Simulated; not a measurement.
# C3H6O: what the fields show

```xyz
10

C    -1.1153    0.8576    0.1997
C     0.1151    0.1910   -0.3155
C     0.6726   -0.8681    0.2592
O     1.7856   -1.5250   -0.1488
H    -1.9208    0.8465   -0.5415
H    -1.4847    0.3595    1.0989
H    -0.9305    1.9066    0.4526
H     0.5727    0.6042   -1.2139
H     0.2607   -1.3230    1.1545
H     2.1276   -1.1007   -0.9423
```

Geometry: PBE0-D4/def2-TZVP.

Method: RKS PBE0-D4/def2-TZVPP.

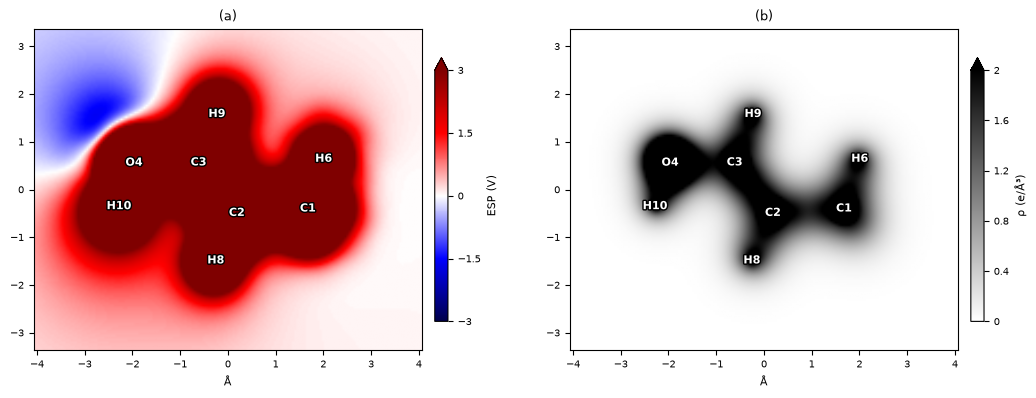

Figure 1. (a) electrostatic potential; (b) electron density on the plane of atoms C2, C3 and H9.

Question: What do the fields say about this system?

Answer: The section cuts through C, O and H sites.
C–C (1.33 Å): ρ at the midpoint is about 2.4 e/Å³.
C–O (1.36 Å): ρ at the midpoint is about 2.4 e/Å³, with its minimum of 2 e/Å³ about 0.5 Å from C.
O–H (0.96 Å): ρ is about 3.8 e/Å³ halfway.
C–C (1.49 Å): ρ is about 1.8 e/Å³ halfway.
C–H (1.09 Å): ρ is about 2.1 e/Å³ halfway.
In this plane, outside the dense part of the molecule, the potential is most negative (−1.6 V) near O4.

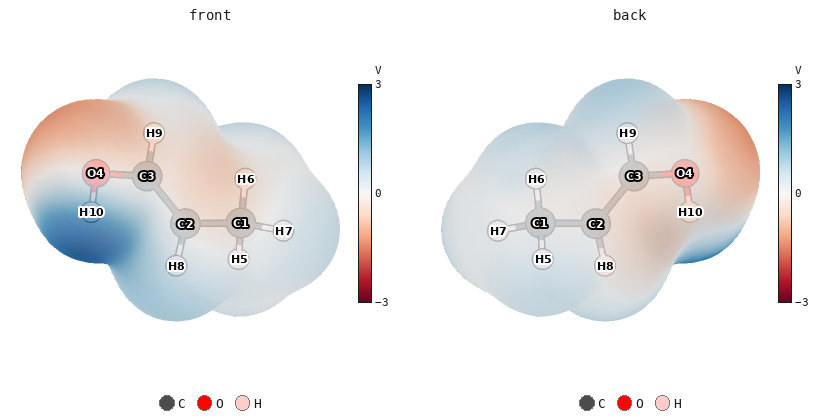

Figure 2. The molecular electrostatic potential painted on the density surface at 0.002 e/bohr³, seen from the front and from behind; the colour scale runs from red (negative) to blue (positive).

Question: Describe the electrostatic potential map.

Answer: The most negative region (about −1.3 V) lies over O4, the most positive (about +2.5 V) over H10. O4 is a likely acceptor of a hydrogen bond.

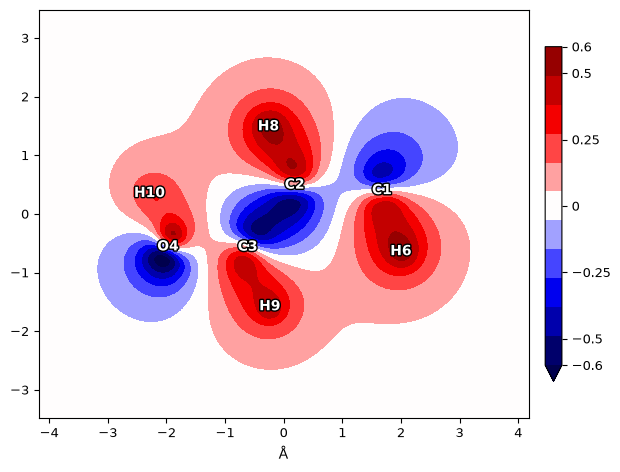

Figure 3. The HOMO−1 on the plane of atoms C2, C1 and H6 (values in Å⁻³ᐟ²; the overall sign is arbitrary).

Question: What is the character of this orbital?

Answer: Its weight (Hirshfeld) is mainly on C2 (about 20 %), C1 (about 15 %), C3 (about 15 %), O4 (about 10 %), H6 (about 10 %) and H8 (about 10 %). Its energy is −10.05 eV.

Cost: a run of the PBE0-D4/def2-TZVPP single point behind this (10 atoms in its input) needed 1.8 s (wall time) on 2 threads of Intel Xeon Platinum 8488C. The command was `dft run in.yaml --threads 2 --pin off --events-out ev --progress --plain --max-ram 4352MiB`. The host was shared, and the program was a development build.
